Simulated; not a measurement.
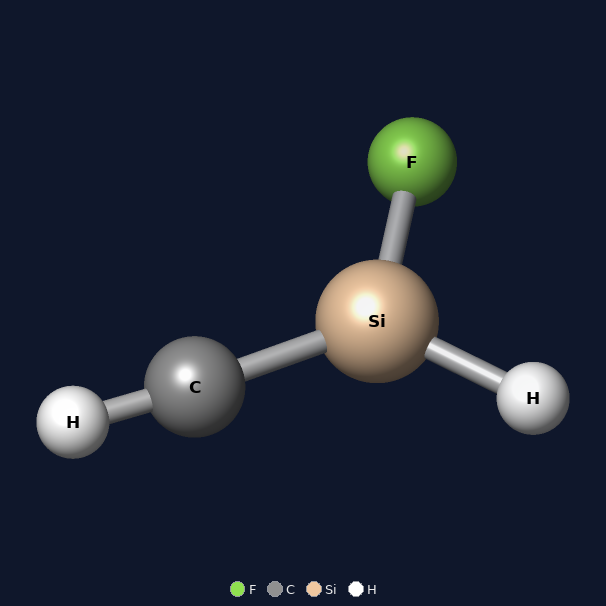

Charge 0, doublet. Computed geometry: PBE0-D4/def2-TZVP optimisation. No frequency run is at hand to confirm it as a minimum. Level of theory: UKS PBE0-D4/def2-TZVPP.

What does the calculation give?

The species is CH2FSi.
- HOMO energy (Kohn–Sham orbital): −6.64 eV
- ⟨S²⟩ of the determinant: 0.764

Cost: the PBE0-D4/def2-TZVPP run behind this (5 atoms in its input) took 4.6 s on 2 threads of Arm Neoverse N1. The host was shared with other jobs. The program was a development build.
